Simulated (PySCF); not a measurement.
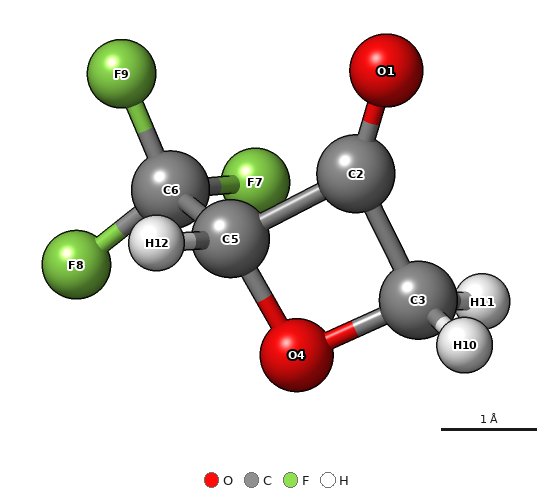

Figure 1. The input geometry (ball-and-stick view, seen at a tilt; atoms are numbered from 1 in the order of the input). Bond lengths as drawn: C–C 1.51 to 1.53 Å, C–F 1.33 to 1.34 Å, C–H 1.09 to 1.10 Å and C–O 1.19 to 1.44 Å.

# C4H3F3O2: NMR shielding calculation

C4H3F3O2, computed with GIAO PBE0/pcSseg-1 NMR shielding, non-relativistic, gas phase (PySCF 2.14.0).

The geometry comes from this level: GFN2-xTB, NEB image 0 of 0 to 8. It belongs to a series of runs on one base structure; here: NEB image 0 of 0 to 8. Figures and captions count atoms from 1; the log counts them from 0 in places.

## The input
```
{"job": {"kind": "nmr", "xc": "PBE0", "basis": "pcSseg-1", "pop": false}, "charge": 0, "multiplicity": 1}
O      0.673000     0.856300     1.976100
C      0.704200     0.316300     0.921500
C      1.634200     0.223700    -0.262700
O      0.737600    -0.699100    -0.899000
C     -0.221400    -0.632300     0.149600
C     -1.542000    -0.003000    -0.301400
F     -1.353900     1.187500    -0.878600
F     -2.190800    -0.768800    -1.181400
F     -2.363600     0.183700     0.736900
H      2.615900    -0.214200    -0.066900
H      1.746500     1.152200    -0.829500
H     -0.438500    -1.603000     0.609300
```

The first line tells a small driver script what to run in PySCF; the rest is the geometry in Å.

Hardware: 1 CPU thread, shared host.

Run as:
```bash
OMP_NUM_THREADS=1 python <driver script> task.json out
```

## The program's output
```
coarse grid: 11640 points
cycle   1  E = -603.1310810356  dE =  1.815e+00  |g| = 1.243e+00  |ddm| = 3.187e+00
cycle   2  E = -602.4141848076  dE =  7.169e-01  |g| = 2.371e+00  |ddm| = 2.514e+00
cycle   3  E = -603.3904673667  dE = -9.763e-01  |g| = 2.858e-01  |ddm| = 1.906e+00
cycle   4  E = -603.4032086349  dE = -1.274e-02  |g| = 1.262e-01  |ddm| = 2.629e-01
cycle   5  E = -603.4057972069  dE = -2.589e-03  |g| = 2.533e-02  |ddm| = 9.206e-02
cycle   6  E = -603.4059104615  dE = -1.133e-04  |g| = 8.580e-03  |ddm| = 2.106e-02
cycle   7  E = -603.4059225168  dE = -1.206e-05  |g| = 2.306e-03  |ddm| = 6.408e-03
cycle   8  E = -603.4059233764  dE = -8.596e-07  |g| = 6.200e-04  |ddm| = 1.888e-03
final grid: 118176 points
cycle   9  E = -603.4998890160  dE = -2.198e-05  |g| = 1.513e-02  |ddm| = 2.437e-02
cycle  10  E = -603.4997813490  dE =  1.077e-04  |g| = 2.883e-02  |ddm| = 2.659e-02
cycle  11  E = -603.4999287382  dE = -1.474e-04  |g| = 2.532e-03  |ddm| = 1.876e-02
cycle  12  E = -603.4999298398  dE = -1.102e-06  |g| = 3.412e-04  |ddm| = 1.787e-03
cycle  13  E = -603.4999298561  dE = -1.636e-08  |g| = 1.668e-04  |ddm| = 3.878e-04
cycle  14  E = -603.4999298618  dE = -5.648e-09  |g| = 3.269e-05  |ddm| = 1.462e-04
cycle  15  E = -603.4999298619  dE = -1.405e-10  |g| = 1.178e-05  |ddm| = 2.428e-05
```

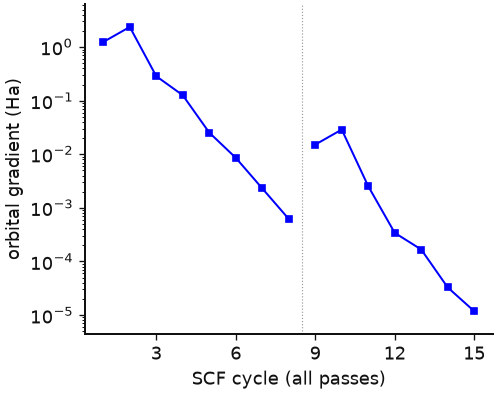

Figure 2. Convergence of the self-consistent field: orbital gradient against the SCF cycle. The dotted line marks the change from a coarse to the final integration grid. The first 8 cycles use a coarse grid, the final grid takes over at cycle 9, and the field converges after 15 cycles in all.

```
converged SCF energy = -603.4999298619

GIAO shielding tensors (ppm)
atom      isotropic    diamagn.    paramagn.     s11        s22        s33       span
  0 O     -334.151     397.537    -731.688   -894.162   -416.988    308.698   1202.859
  1 C      -13.965     249.277    -263.243   -105.683    -22.740     86.526    192.208
  2 C       90.726     251.896    -161.170     39.031     91.631    141.516    102.485
  3 O      324.561     395.781     -71.220    285.295    313.674    374.714     89.420
  4 C       84.033     254.709    -170.677     40.901     89.273    121.924     81.022
  5 C       56.040     240.458    -184.418     50.101     57.937     60.081      9.981
  6 F      266.468     474.658    -208.190    186.404    265.542    347.457    161.053
  7 F      255.744     471.045    -215.302    178.400    246.214    342.617    164.216
  8 F      261.534     472.012    -210.477    182.378    265.319    336.907    154.529
  9 H       26.065      28.027      -1.962     22.561     24.606     31.028      8.467
 10 H       25.916      28.744      -2.828     22.868     23.789     31.091      8.223
 11 H       26.201      29.610      -3.409     23.660     26.039     28.905      5.244
```

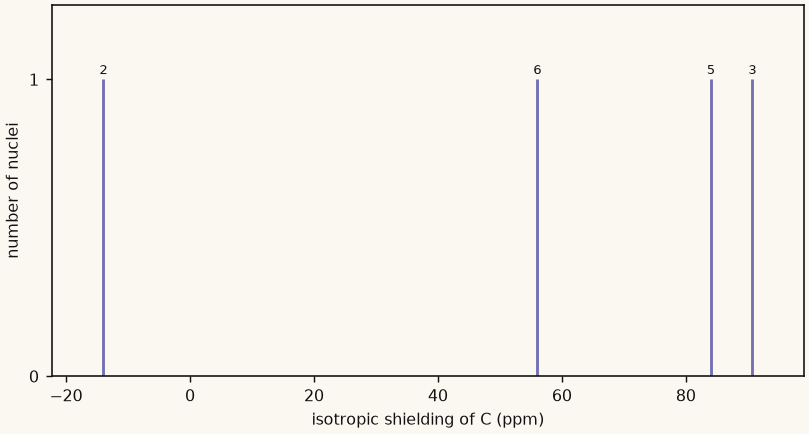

Figure 3. Isotropic shieldings of the carbon nuclei in this fixed geometry, labelled by atom number; shielding grows to the right, so chemical shift grows to the left. The least shielded is C2 (−14.0 ppm), the most shielded C3 (90.7 ppm).

## Results in brief

```csv
quantity,value
outcome,converged
total energy,−603.499930 hartree
HOMO,−8.41 eV
LUMO,−1.68 eV
dipole moment,2.23 D
"isotropic shielding, O",−334.2 to 324.6 ppm
"isotropic shielding, C",−14.0 to 90.7 ppm
"isotropic shielding, F",255.7 to 266.5 ppm
"isotropic shielding, H",25.9 to 26.2 ppm
wall time,34 s
peak memory,0.75 GiB
```

Hardware: one thread of AMD EPYC. The machine was shared with other jobs.
